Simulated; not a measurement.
**Run report: BiSi₂, geometry relaxation (part 1 of 3)**

System: BiSi₂ (6 atoms in the cell).
Method: DFT PBE, scalar-relativistic, plane waves, PAW, no spin polarisation.

The structure was made by a generator, so it may or may not be a known phase. Figures and captions count atoms from 1; the log counts them from 0 in places.

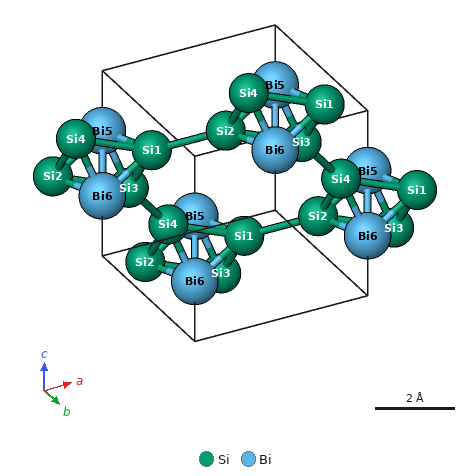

Fig. 1: The starting structure (ball-and-stick view of the cell of the calculation, seen at an oblique angle; bonded neighbours outside the cell are drawn too; atoms are numbered from 1 in the order of the input). An atom can appear more than once, as a periodic image.

### Summary

- outcome: converged
- space group (tolerance 0.01 Å): P4/mmm (123)
- electrons treated: 46
- free energy: −27331.9800 eV
- Fermi energy: 2.777 eV
- gap on the k-point mesh: none (metallic)
- pressure: 0.03 GPa
- final volume: 270.92 Å³
- largest force (length of the vector) at the end: 0.005 eV/Å
- final cell: a = 5.788 Å, b = 5.788 Å, c = 8.088 Å, α = 90.00°, β = 90.00°, γ = 90.00°
- hardware: 1 thread of Intel Xeon @ 2.50GHz (Skylake/Cascade Lake), 12 GiB of memory available, shared host
- wall time: 3.3 min
- peak memory: 0.57 GiB

Spin–orbit coupling is left out, which matters for Bi.

### The input
```yaml
crystal:
  lattice:
    - [4.9750813, 0.0, 0.0]
    - [0.0, 4.9750813, 0.0]
    - [0.0, 0.0, 5.41092114]
  atoms:
    - { symbol: Si, position: [0.28616719, 0.0, 0.5] }
    - { symbol: Si, position: [0.71383281, 0.0, 0.5] }
    - { symbol: Si, position: [0.0, 0.28616719, 0.5] }
    - { symbol: Si, position: [0.0, 0.71383281, 0.5] }
    - { symbol: Bi, position: [0.0, 0.0, 0.67584298] }
    - { symbol: Bi, position: [0.0, 0.0, 0.32415702] }
basis:
  ecutwfc: 420
kpoints:
  mp_grid: { grid: [4, 4, 4] }
hamiltonian:
  xc: pbe
scf:
  occupations: { method: gaussian, width: 0.1 }
  lower_state_search: "off"
output:
  forces: true
  stress: true
  eigenvalues: true
relax:
  adjacent_minimum: "off"
  f_tol: 0.04
  max_steps: 70
  cell: { stress_tol: 0.4 }
```

Run as:
```bash
dft run input.yaml --threads 1 --pin off --max-ram 2560MiB --backend cpu --events-out ev --progress --plain --runs-dir out
```

### The program's output
```
Engine: dft, x86_64-unknown-linux-gnu
Pseudopotentials: kind: paw
Pseudopotential: Si, paw, valence charge 4, recommended cutoff 420 eV (normal), Si.paw
Pseudopotential: Bi, paw, valence charge 15, recommended cutoff 420 eV (normal), Bi.paw
Functional definition: PBE
  parameter kappa = 0.804
  parameter beta = 0.06672455060314922
  exchange = pbe_x(kappa = kappa, mu = beta*pi^2/3)
  correlation = pbe_c(beta = beta)
Crystal: 6 atoms, lattice volume = 133.928 Å³
Basis set: ecut = 420 eV, 2631 PW (Γ), exchange–correlation on 72×72×80 points (8 copies of the dense FFT grid, shifted against one another)
Bands: 29, of which v1, the nominal top of the filled ones, is band 23 counted from 1 (22 counted from 0)
Symmetry: 16 space group operations
Space group: P4/mmm (ITA 123), of the structure as read, at distance tolerance 5.1e-5 Å
k-points: 18 of 64
Non-local potential: Si, projectors of the file, l = 0: 2, l = 1: 2, l = 2: 2
Non-local potential: Bi, projectors of the file, l = 0: 2, l = 1: 2, l = 2: 2, l = 3: 2
PAW form: soft (Blöchl's): semilocal exchange-correlation on the pseudo side does not see the compensation charge
PAW one-centre angular grid: Si, 110 points (default); XC on 64 Gauss nodes
PAW one-centre angular grid: Bi, 590 points (default); XC on 64 Gauss nodes
Initial density: superposition of atomic densities (neutral atoms: chi_scale 0, normalization atom), corrected by the library's trained network
Initial wavefunctions: pseudopotential atomic-orbital guess
Functional: x = pbe(κ = 0.804, μ = 0.2195149727645171), c = pbe(β = 0.06672455060314922)
SCF iter   1: F=—  HF=-27213.745388 eV  |F-HF|=—  |Δ(HF+E_count)|=         —  Δρ=3.62e-2  dr2=3.07e0  ethr=1.77e-3  ⟨swp⟩=19.0  Hψ=5308  notcnv=0
preconditioner: auto → LDOS  [metal: Δε(μ)=0.078 eV  Ē_g=9.268 eV  σ=0.100 eV  W_gap=0.42  n_scr=26 (ndim 8)  ℏωp=15.7 eV  f_vac=0.186  D(μ)=2.48/eV (n_scr^D=18)  β→1.0]
SCF iter   2: F=—  HF=-27212.965715 eV  |F-HF|=—  |Δ(HF+E_count)|=   7.80e-1  Δρ=2.20e-2  dr2=1.38e0  ethr=1.77e-3  ⟨swp⟩=5.6  Hψ=1580  notcnv=0  defer=21
SCF iter   3: F=—  HF=-27212.706587 eV  |F-HF|=—  |Δ(HF+E_count)|=   2.59e-1  Δρ=8.57e-3  dr2=1.47e-1  ethr=1.77e-3  ⟨swp⟩=4.6  Hψ=1413  notcnv=0  defer=18
SCF iter   4: F=—  HF=-27212.678125 eV  |F-HF|=—  |Δ(HF+E_count)|=   2.85e-2  Δρ=2.25e-3  dr2=9.22e-3  ethr=3.19e-4  ⟨swp⟩=3.3  Hψ=1192  notcnv=0  defer=17
SCF iter   5: F=—  HF=-27212.676875 eV  |F-HF|=—  |Δ(HF+E_count)|=   1.25e-3  Δρ=6.21e-4  dr2=6.73e-4  ethr=2.00e-5  ⟨swp⟩=4.0  Hψ=1368  notcnv=0  defer=16
SCF iter   6: F=—  HF=-27212.677193 eV  |F-HF|=—  |Δ(HF+E_count)|=   3.18e-4  Δρ=1.24e-4  dr2=2.20e-5  ethr=1.46e-6  ⟨swp⟩=3.3  Hψ=1003  notcnv=0  defer=16
SCF iter   7: F=—  HF=-27212.677090 eV  |F-HF|=—  |Δ(HF+E_count)|=   1.03e-4  Δρ=3.04e-5  dr2=1.44e-6  ethr=4.78e-8  ⟨swp⟩=3.4  Hψ=994  notcnv=0  defer=17
SCF iter   8: F=—  HF=-27212.677091 eV  |F-HF|=—  |Δ(HF+E_count)|=   1.07e-6  Δρ=7.56e-6  dr2=1.09e-7  ethr=3.14e-9  ⟨swp⟩=3.7  Hψ=1124  notcnv=0  defer=17
SCF iter   9: F=-27212.677091 eV  HF=-27212.677091 eV  |F-HF|=1.92e-9  |Δ(HF+E_count)|=   6.79e-8  Δρ=1.76e-6  dr2=3.52e-9  ethr=2.17e-10  ⟨swp⟩=18.9  Hψ=3632  notcnv=0
SCF 1 converged in 9 iterations: F = -27212.677091 eV  dr2 = 3.52e-9
  greatest PAW one-centre occupation: 0.998 electrons in one spin orbital (limit 2), on the Bi atom at site 5 (counted from 0), in its partial waves of l = 2
relax step   1: F+E_penalty+E_count = -27212.67709097 eV  Δ(F+E_penalty+E_count) = +0.000e0 eV  max|allowed force component| = 1.456e2 eV/Å  Δτ_max = 0.0000 Å  P = +287.032 GPa  Ω = 133.928 Å³  (9 SCF iters, dr2 threshold 1.00e-7 eV, accepted)
Crystal: 6 atoms, lattice volume = 139.133 Å³
Basis set: ecut = 420 eV, 2695 PW (Γ), exchange–correlation on 72×72×80 points (8 copies of the dense FFT grid, shifted against one another)
Initial density: handed on by an earlier stage of this run
Initial wavefunctions: those handed on with the density
SCF iter   1: F=—  HF=-27277.995217 eV  |F-HF|=—  |Δ(HF+E_count)|=         —  Δρ=3.99e-2  dr2=3.52e0  ethr=3.10e-3  ⟨swp⟩=10.0  Hψ=3307  notcnv=0
preconditioner: auto → LDOS  [metal: Δε(μ)=0.065 eV  Ē_g=8.554 eV  σ=0.100 eV  W_gap=0.36  n_scr=26 (ndim 8)  ℏωp=15.4 eV  f_vac=0.200  D(μ)=5.71/eV (n_scr^D=40)  β→1.0]
SCF iter   2: F=—  HF=-27277.219438 eV  |F-HF|=—  |Δ(HF+E_count)|=   7.76e-1  Δρ=2.94e-2  dr2=2.10e0  ethr=3.10e-3  ⟨swp⟩=4.7  Hψ=1438  notcnv=0  defer=14
SCF iter   3: F=—  HF=-27276.856430 eV  |F-HF|=—  |Δ(HF+E_count)|=   3.63e-1  Δρ=9.07e-3  dr2=2.47e-1  ethr=3.10e-3  ⟨swp⟩=3.8  Hψ=1243  notcnv=0  defer=13
SCF iter   4: F=—  HF=-27276.807318 eV  |F-HF|=—  |Δ(HF+E_count)|=   4.91e-2  Δρ=3.25e-3  dr2=2.62e-2  ethr=5.37e-4  ⟨swp⟩=3.2  Hψ=1106  notcnv=0  defer=13
SCF iter   5: F=—  HF=-27276.803828 eV  |F-HF|=—  |Δ(HF+E_count)|=   3.49e-3  Δρ=8.74e-4  dr2=1.34e-3  ethr=5.69e-5  ⟨swp⟩=2.6  Hψ=969  notcnv=0  defer=13
SCF iter   6: F=—  HF=-27276.804040 eV  |F-HF|=—  |Δ(HF+E_count)|=   2.12e-4  Δρ=2.99e-4  dr2=2.34e-4  ethr=2.91e-6  ⟨swp⟩=2.2  Hψ=685  notcnv=0  defer=13
SCF iter   7: F=—  HF=-27276.804104 eV  |F-HF|=—  |Δ(HF+E_count)|=   6.44e-5  Δρ=1.12e-4  dr2=9.01e-6  ethr=5.08e-7  ⟨swp⟩=2.7  Hψ=876  notcnv=0  defer=13
SCF iter   8: F=—  HF=-27276.804118 eV  |F-HF|=—  |Δ(HF+E_count)|=   1.38e-5  Δρ=3.52e-5  dr2=1.18e-6  ethr=1.96e-8  ⟨swp⟩=2.6  Hψ=943  notcnv=0  defer=13
SCF iter   9: F=-27276.804119 eV  HF=-27276.804119 eV  |F-HF|=5.47e-8  |Δ(HF+E_count)|=   1.48e-6  Δρ=7.62e-6  dr2=3.95e-8  ethr=1.30e-9  ⟨swp⟩=13.2  Hψ=3087  notcnv=0
the search or the solves at the SCF's close seem to have found levels that the self-consistency loop had missed (the run counts 1). By its estimate they hold under 1e-12 electrons; where the run keeps them, the occupations were computed again with them
SCF 2 converged in 9 iterations: F = -27276.804119 eV  dr2 = 3.95e-8
[... from here on the iterations of each SCF are left out, up to the last one ...]
relax step   2: F+E_penalty+E_count = -27276.80411939 eV  Δ(F+E_penalty+E_count) = -6.413e1 eV  max|allowed force component| = 6.338e1 eV/Å  Δτ_max = 0.1954 Å  P = +154.005 GPa  Ω = 139.133 Å³  energy of the carried Pulay correction = -6.721e-3 eV  (9 SCF iters, dr2 threshold 6.00e-7 eV, accepted)
Crystal: 6 atoms, lattice volume = 154.338 Å³
Basis set: ecut = 420 eV, 3035 PW (Γ), exchange–correlation on 72×72×80 points (8 copies of the dense FFT grid, shifted against one another)
preconditioner: auto → LDOS  [metal: Δε(μ)=0.116 eV  Ē_g=8.094 eV  σ=0.100 eV  W_gap=0.49  n_scr=28 (ndim 8)  ℏωp=14.6 eV  f_vac=0.235  D(μ)=2.85/eV (n_scr^D=18)  β→1.0]
SCF 3 converged in 9 iterations: F = -27302.740729 eV  dr2 = 5.38e-8
relax step   3: F+E_penalty+E_count = -27302.74072880 eV  Δ(F+E_penalty+E_count) = -2.594e1 eV  max|allowed force component| = 3.332e1 eV/Å  Δτ_max = 0.1048 Å  P = +88.648 GPa  Ω = 154.338 Å³  energy of the carried Pulay correction = -2.497e-2 eV  (9 SCF iters, dr2 threshold 6.00e-7 eV, accepted)
Crystal: 6 atoms, lattice volume = 173.301 Å³
Basis set: ecut = 420 eV, 3357 PW (Γ), exchange–correlation on 72×72×80 points (8 copies of the dense FFT grid, shifted against one another)
preconditioner: auto → LDOS  [insulator: Δε(μ)=0.119 eV  Ē_g=7.609 eV  σ=0.100 eV  W_gap=0.57  n_scr=28 (ndim 8)  ℏωp=13.8 eV  f_vac=0.254  D(μ)=2.11/eV (n_scr^D=6)  ε∞_Penn≈4.3  β→1.0]
SCF 4 converged in 8 iterations: F = -27318.286977 eV  dr2 = 2.34e-8
relax step   4: F+E_penalty+E_count = -27318.28697663 eV  Δ(F+E_penalty+E_count) = -1.555e1 eV  max|allowed force component| = 1.516e1 eV/Å  Δτ_max = 0.1631 Å  P = +45.128 GPa  Ω = 173.301 Å³  energy of the carried Pulay correction = -4.522e-2 eV  (8 SCF iters, dr2 threshold 6.00e-7 eV, accepted)
Crystal: 6 atoms, lattice volume = 186.916 Å³
Basis set: ecut = 420 eV, 3641 PW (Γ), exchange–correlation on 72×72×80 points (8 copies of the dense FFT grid, shifted against one another)
preconditioner: auto → LDOS  [metal: Δε(μ)=0.075 eV  Ē_g=7.363 eV  σ=0.100 eV  W_gap=0.40  n_scr=28 (ndim 8)  ℏωp=13.3 eV  f_vac=0.238  D(μ)=3.33/eV (n_scr^D=18)  β→1.0]
the search or the solves at the SCF's close seem to have found levels that the self-consistency loop had missed (the run counts 1). By its estimate they hold under 1e-12 electrons; where the run keeps them, the occupations were computed again with them
SCF 5 converged in 8 iterations: F = -27324.528688 eV  dr2 = 4.26e-8
relax step   5: F+E_penalty+E_count = -27324.52868794 eV  Δ(F+E_penalty+E_count) = -6.242e0 eV  max|allowed force component| = 6.590e0 eV/Å  Δτ_max = 0.1214 Å  P = +26.690 GPa  Ω = 186.916 Å³  energy of the carried Pulay correction = -5.832e-2 eV  (8 SCF iters, dr2 threshold 6.00e-7 eV, accepted)
Crystal: 6 atoms, lattice volume = 200.846 Å³
Basis set: ecut = 420 eV, 3913 PW (Γ), exchange–correlation on 72×72×80 points (8 copies of the dense FFT grid, shifted against one another)
preconditioner: auto → LDOS  [metal: Δε(μ)=0.109 eV  Ē_g=7.849 eV  σ=0.100 eV  W_gap=0.48  n_scr=28 (ndim 8)  ℏωp=13.4 eV  f_vac=0.240  D(μ)=3.95/eV (n_scr^D=26)  β→1.0]
the search or the solves at the SCF's close seem to have found levels that the self-consistency loop had missed (the run counts 1). By its estimate they hold under 1e-12 electrons; where the run keeps them, the occupations were computed again with them
SCF 6 converged in 7 iterations: F = -27327.542501 eV  dr2 = 4.81e-7
relax step   6: F+E_penalty+E_count = -27327.54250074 eV  Δ(F+E_penalty+E_count) = -3.014e0 eV  max|allowed force component| = 1.908e0 eV/Å  Δτ_max = 0.0852 Å  P = +16.048 GPa  Ω = 200.846 Å³  energy of the carried Pulay correction = -7.064e-2 eV  (7 SCF iters, dr2 threshold 6.00e-7 eV, accepted)
Crystal: 6 atoms, lattice volume = 213.686 Å³
Basis set: ecut = 420 eV, 4163 PW (Γ), exchange–correlation on 72×72×80 points (8 copies of the dense FFT grid, shifted against one another)
preconditioner: auto → LDOS  [metal: Δε(μ)=0.070 eV  Ē_g=7.597 eV  σ=0.100 eV  W_gap=0.38  n_scr=28 (ndim 8)  ℏωp=13.0 eV  f_vac=0.245  D(μ)=3.58/eV (n_scr^D=18)  β→1.0]
SCF 7 converged in 7 iterations: F = -27329.010766 eV  dr2 = 9.89e-8
relax step   7: F+E_penalty+E_count = -27329.01076597 eV  Δ(F+E_penalty+E_count) = -1.468e0 eV  max|allowed force component| = 3.320e-1 eV/Å  Δτ_max = 0.0325 Å  P = +9.776 GPa  Ω = 213.686 Å³  energy of the carried Pulay correction = -8.115e-2 eV  (7 SCF iters, dr2 threshold 6.00e-7 eV, accepted)
Crystal: 6 atoms, lattice volume = 225.964 Å³
Basis set: ecut = 420 eV, 4411 PW (Γ), exchange–correlation on 72×72×80 points (8 copies of the dense FFT grid, shifted against one another)
preconditioner: auto → LDOS  [metal: Δε(μ)=0.123 eV  Ē_g=7.378 eV  σ=0.100 eV  W_gap=0.50  n_scr=28 (ndim 8)  ℏωp=12.6 eV  f_vac=0.260  D(μ)=4.74/eV (n_scr^D=28)  β→1.0]
SCF 8 converged in 7 iterations: F = -27329.830151 eV  dr2 = 8.30e-8
relax step   8: F+E_penalty+E_count = -27329.83015084 eV  Δ(F+E_penalty+E_count) = -8.194e-1 eV  max|allowed force component| = 3.951e-1 eV/Å  Δτ_max = 0.0107 Å  P = +4.570 GPa  Ω = 225.964 Å³  energy of the carried Pulay correction = -9.053e-2 eV  (7 SCF iters, dr2 threshold 6.00e-7 eV, accepted)
Crystal: 6 atoms, lattice volume = 237.793 Å³
Basis set: ecut = 420 eV, 4685 PW (Γ), exchange–correlation on 72×72×80 points (8 copies of the dense FFT grid, shifted against one another)
preconditioner: auto → LDOS  [metal: Δε(μ)=0.029 eV  Ē_g=7.239 eV  σ=0.100 eV  W_gap=0.16  n_scr=36 (ndim 8)  ℏωp=12.3 eV  f_vac=0.263  D(μ)=4.85/eV (n_scr^D=28)  β→1.0]
the search or the solves at the SCF's close seem to have found levels that the self-consistency loop had missed (the run counts 2). By its estimate they hold under 1e-12 electrons; where the run keeps them, the occupations were computed again with them
SCF 9 converged in 7 iterations: F = -27330.135751 eV  dr2 = 1.69e-7
relax step   9: F+E_penalty+E_count = -27330.13575147 eV  Δ(F+E_penalty+E_count) = -3.056e-1 eV  max|allowed force component| = 4.620e-1 eV/Å  Δτ_max = 0.0215 Å  P = -0.042 GPa  Ω = 237.793 Å³  energy of the carried Pulay correction = -9.901e-2 eV  (7 SCF iters, dr2 threshold 6.00e-7 eV, accepted)
Crystal: 6 atoms, lattice volume = 236.366 Å³
Basis set: ecut = 420 eV, 4629 PW (Γ), exchange–correlation on 72×72×80 points (8 copies of the dense FFT grid, shifted against one another)
preconditioner: auto → LDOS  [metal: Δε(μ)=0.095 eV  Ē_g=7.291 eV  σ=0.100 eV  W_gap=0.44  n_scr=36 (ndim 8)  ℏωp=12.3 eV  f_vac=0.252  D(μ)=3.42/eV (n_scr^D=18)  β→1.0]
SCF 10 converged in 7 iterations: F = -27330.164049 eV  dr2 = 7.40e-8
relax step  10: F+E_penalty+E_count = -27330.16404930 eV  Δ(F+E_penalty+E_count) = -2.830e-2 eV  max|allowed force component| = 1.901e-1 eV/Å  Δτ_max = 0.0192 Å  P = +0.374 GPa  Ω = 236.366 Å³  energy of the carried Pulay correction = -9.801e-2 eV  (7 SCF iters, dr2 threshold 6.00e-7 eV, accepted)
Crystal: 6 atoms, lattice volume = 238.681 Å³
Basis set: ecut = 420 eV, 4709 PW (Γ), exchange–correlation on 72×72×80 points (8 copies of the dense FFT grid, shifted against one another)
preconditioner: auto → LDOS  [insulator: Δε(μ)=0.117 eV  Ē_g=7.248 eV  σ=0.100 eV  W_gap=0.59  n_scr=36 (ndim 8)  ℏωp=12.3 eV  f_vac=0.258  D(μ)=2.81/eV (n_scr^D=14)  ε∞_Penn≈3.9  β→1.0]
SCF 11 converged in 6 iterations: F = -27330.169600 eV  dr2 = 3.26e-8
relax step  11: F+E_penalty+E_count = -27330.16959998 eV  Δ(F+E_penalty+E_count) = -5.551e-3 eV  max|allowed force component| = 8.181e-2 eV/Å  Δτ_max = 0.0098 Å  P = -0.148 GPa  Ω = 238.681 Å³  energy of the carried Pulay correction = -9.962e-2 eV  (6 SCF iters, dr2 threshold 6.00e-7 eV, accepted)
```
